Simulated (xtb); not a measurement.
**Energy and gradient calculation, with input and output: C$_{2}$H$_{4}$F$_{2}$O**

C$_{2}$H$_{4}$F$_{2}$O, multiplicity 3, computed with GFN2-xTB (xtb 6.7.1).

The geometry is that of the parent species in another charge or spin state. The geometry comes from this level: PBE0-D4/def2-TZVP.

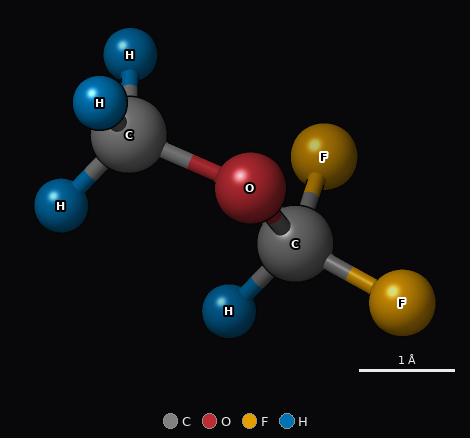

Figure 1. The structure (ball-and-stick view, seen at an oblique angle).

Input (in.coord):
```
$coord angs
    -0.5600000    -0.3639000    -0.9879000  C
     0.6787000     0.0362000    -0.4290000  O
     0.6046000     0.3821000     0.8733000  C
     0.3822000    -0.7063000     1.6587000  F
     1.7893000     0.8916000     1.2229000  F
    -1.3216000     0.4119000    -0.8484000  H
    -0.3859000    -0.5069000    -2.0519000  H
    -0.9087000    -1.3000000    -0.5452000  H
    -0.1902000     1.1089000     1.0905000  H
$end
```

Machine: 1 thread of Intel Xeon (Granite Rapids), 192 GiB of memory available, shared host.

Command:
```bash
xtb in.coord --grad --chrg 0 --uhf 2 --gfn 2 > xtb.out
```

Log:
```
* xtb version 6.7.1
   ID    Z sym.   atoms
    1    6 C      1, 3
    2    8 O      2
    3    9 F      4, 5
    4    1 H      6-9

           -------------------------------------------------
          |                Calculation Setup                |
           -------------------------------------------------

          program call               : xtb in.coord --grad --chrg 0 --uhf 2 --gfn 2
          coordinate file            : in.coord
          omp threads                :                     1

           -------------------------------------------------
          |                 G F N 2 - x T B                 |
           -------------------------------------------------

      * Hamiltonian:
        H0-scaling (s, p, d)           1.850000    2.230000    2.230000
        zeta-weighting                 0.500000
      * Dispersion:
        s8                             2.700000
        a1                             0.520000
        a2                             5.000000
        s9                             5.000000
      * Repulsion:
        kExp                           1.500000    1.000000
        rExp                           1.000000
      * Coulomb:
        alpha                          2.000000
        third order                    shell-resolved
        anisotropic                    true
        a3                             3.000000
        a5                             4.000000
        cn-shift                       1.200000
        cn-exp                         4.000000
        max-rad                        5.000000

          ...................................................
          :                      SETUP                      :
          :.................................................:
          :  # basis functions                  24          :
          :  # atomic orbitals                  24          :
          :  # shells                           14          :
          :  # electrons                        32          :
          :  max. iterations                   250          :
          :  Hamiltonian                  GFN2-xTB          :
          :  restarted?                      false          :
          :  GBSA solvation                  false          :
          :  PC potential                    false          :
          :  electronic temp.          300.0000000     K    :
          :  accuracy                    1.0000000          :
          :  -> integral cutoff          0.2500000E+02      :
          :  -> integral neglect         0.1000000E-07      :
          :  -> SCF convergence          0.1000000E-05 Eh   :
          :  -> wf. convergence          0.1000000E-03 e    :
          :  Broyden damping             0.4000000          :
          :  net charge                          0          :
          :  unpaired electrons                  2          :
          ...................................................

 iter      E             dE          RMSdq      gap      omega  full diag
   1    -19.4267232 -0.194267E+02  0.445E+00    2.54       0.0  T
   2    -19.4558238 -0.291006E-01  0.296E+00    1.04       1.0  T
   3    -19.4709258 -0.151020E-01  0.185E+00    2.08       1.0  T
   4    -19.4874029 -0.164771E-01  0.707E-01    1.46       1.0  T
   5    -19.4897898 -0.238684E-02  0.272E-01    1.56       1.0  T
   6    -19.4900713 -0.281512E-03  0.861E-02    1.62       1.0  T
   7    -19.4900977 -0.264224E-04  0.391E-02    1.62       1.0  T
   8    -19.4900978 -0.314879E-07  0.231E-02    1.61       1.4  T
   9    -19.4901017 -0.398750E-05  0.424E-03    1.62       7.9  T
  10    -19.4901018 -0.780760E-07  0.172E-03    1.61      19.3  T
  11    -19.4901018 -0.205151E-07  0.594E-04    1.61      56.1  T
  12    -19.4901018 -0.297854E-08  0.638E-05    1.61     522.1  T

   *** convergence criteria satisfied after 12 iterations ***

         #    Occupation            Energy/Eh            Energy/eV
      -------------------------------------------------------------
         1        2.0000           -0.8531226             -23.2146
       ...           ...                  ...                  ...
        11        2.0000           -0.5244421             -14.2708
        12        2.0000           -0.5163529             -14.0507
        13        2.0000           -0.5096653             -13.8687
        14        2.0000           -0.4945943             -13.4586
        15        1.9999           -0.4795283             -13.0486
        16        1.0001           -0.4627351             -12.5917
        17        1.0000            0.0084915               0.2311 (HOMO)
        18                          0.0678105               1.8452 (LUMO)
        19                          0.0992851               2.7017
        20                          0.1160523               3.1579
        21                          0.1376629               3.7460
        22                          0.1636817               4.4540
       ...                                ...                  ...
        24                          0.2593818               7.0581
      -------------------------------------------------------------
                  HL-Gap            0.0593190 Eh            1.6142 eV
             Fermi-level           -0.2164904 Eh           -5.8910 eV

 transition dipole moment (au) for excitation:          16          17
     X       Y       Z
  -0.0575   0.1738  -0.0821  total (au/Debye):    0.201   0.510
 dE (eV)             :   12.823
 oscillator strength :  0.17882E-01

 SCC (total)                   0 d,  0 h,  0 min,  0.003 sec
 SCC setup                      ...        0 min,  0.000 sec (  1.828%)
 Dispersion                     ...        0 min,  0.000 sec (  0.859%)
 classical contributions        ...        0 min,  0.000 sec (  0.330%)
 integral evaluation            ...        0 min,  0.000 sec ( 14.027%)
 iterations                     ...        0 min,  0.001 sec ( 45.134%)
 molecular gradient             ...        0 min,  0.001 sec ( 23.932%)
 printout                       ...        0 min,  0.000 sec ( 13.701%)

         :::::::::::::::::::::::::::::::::::::::::::::::::::::
         ::                     SUMMARY                     ::
         :::::::::::::::::::::::::::::::::::::::::::::::::::::
         :: total energy             -19.385859882429 Eh    ::
         :: gradient norm              0.653810532385 Eh/a0 ::
         :: HOMO-LUMO gap              1.614151153273 eV    ::
         ::.................................................::
         :: SCC energy               -19.490101101604 Eh    ::
         :: -> isotropic ES            0.041995700988 Eh    ::
         :: -> anisotropic ES          0.000454055758 Eh    ::
         :: -> anisotropic XC         -0.010083137945 Eh    ::
         :: -> dispersion             -0.003284348404 Eh    ::
         :: repulsion energy           0.104241219174 Eh    ::
         :: add. restraining           0.000000000000 Eh    ::
         :: total charge               0.000000000019 e     ::
         :::::::::::::::::::::::::::::::::::::::::::::::::::::

           -------------------------------------------------
          |                Property Printout                |
           -------------------------------------------------

    * Orbital Energies and Occupations

         #    Occupation            Energy/Eh            Energy/eV
      -------------------------------------------------------------
         1        2.0000           -0.8531226             -23.2146
       ...           ...                  ...                  ...
         5        2.0000           -0.6553040             -17.8317
         6        2.0000           -0.6181952             -16.8219
         7        2.0000           -0.6085563             -16.5597
         8        2.0000           -0.5936103             -16.1530
         9        2.0000           -0.5523663             -15.0307
        10        2.0000           -0.5493737             -14.9492
        11        2.0000           -0.5244421             -14.2708
        12        2.0000           -0.5163529             -14.0507
        13        2.0000           -0.5096653             -13.8687
        14        2.0000           -0.4945943             -13.4586
        15        1.9999           -0.4795283             -13.0486
        16        1.0001           -0.4627351             -12.5917
        17        1.0000            0.0084915               0.2311 (HOMO)
        18                          0.0678105               1.8452 (LUMO)
        19                          0.0992851               2.7017
        20                          0.1160523               3.1579
        21                          0.1376629               3.7460
        22                          0.1636817               4.4540
        23                          0.1854753               5.0470
        24                          0.2593818               7.0581
      -------------------------------------------------------------
                  HL-Gap            0.0593190 Eh            1.6142 eV
             Fermi-level           -0.2164904 Eh           -5.8910 eV

     #   Z          covCN         q      C6AA      α(0)
     1   6 C        3.667    -0.109    22.873     6.858
     2   8 O        1.705    -0.216    17.588     5.662
     3   6 C        3.389     0.399    17.649     6.520
     4   9 F        0.785    -0.222    11.465     4.000
     5   9 F        0.787    -0.240    11.659     4.033
     6   1 H        0.924     0.108     1.717     2.049
     7   1 H        0.925     0.059     2.211     2.325
     8   1 H        0.924     0.147     1.410     1.857
     9   1 H        0.923     0.075     2.032     2.229

 Mol. C6AA /au·bohr⁶  :        636.562995
 Mol. C8AA /au·bohr⁸  :      12871.586612
 Mol. α(0) /au        :         35.533752

Wiberg/Mayer (AO) data.
largest (>0.10) Wiberg bond orders for each atom

 ---------------------------------------------------------------------------
     #   Z sym  total        # sym  WBO       # sym  WBO       # sym  WBO
 ---------------------------------------------------------------------------
     1   6 C    3.653 --     7 H    0.981     6 H    0.850     8 H    0.799
                             2 O    0.769     3 C    0.146
     2   8 O    2.221 --     3 C    1.107     1 C    0.769
     3   6 C    3.874 --     2 O    1.107     4 F    0.887     9 H    0.863
                             5 F    0.851     1 C    0.146
     4   9 F    1.050 --     3 C    0.887
     5   9 F    1.063 --     3 C    0.851
     6   1 H    0.975 --     1 C    0.850
     7   1 H    0.996 --     1 C    0.981
     8   1 H    0.957 --     1 C    0.799
     9   1 H    0.989 --     3 C    0.863
 ---------------------------------------------------------------------------

Topologies differ in total number of bonds
Writing topology from bond orders to xtbtopo.mol

molecular dipole:
                 x           y           z       tot (Debye)
 q only:       -1.270       0.063      -0.612
   full:       -1.615       0.095      -0.599       4.384
molecular quadrupole (traceless):
                xx          xy          yy          xz          yz          zz
 q only:       -1.249      -0.791       1.884      -1.225       1.682      -0.635
  q+dip:       -2.247      -2.877       3.135      -2.782       1.909      -0.888
   full:       -2.137      -2.179       2.987      -1.848       2.027      -0.851

           -------------------------------------------------
          | TOTAL ENERGY              -19.385859882429 Eh   |
          | GRADIENT NORM               0.653810532385 Eh/α |
          | HOMO-LUMO GAP               1.614151153273 eV   |
           -------------------------------------------------

------------------------------------------------------------------------
------------------------------------------------------------------------
 total:
 *  cpu-time:     0 d,  0 h,  0 min,  0.009 sec
 * ratio c/w:     1.000 speedup
 SCF:
 *  cpu-time:     0 d,  0 h,  0 min,  0.003 sec
 * ratio c/w:     1.000 speedup
```

Standard error:
```
normal termination of xtb
```

Summary:

- outcome: converged
- electrons treated: 32
- total energy: −19.385860 hartree
- dispersion energy: −0.003284 hartree
- basis functions: 24
- largest force: 25.038 eV/Å
- dipole moment: 4.39 D
- peak memory: 0.068 GiB
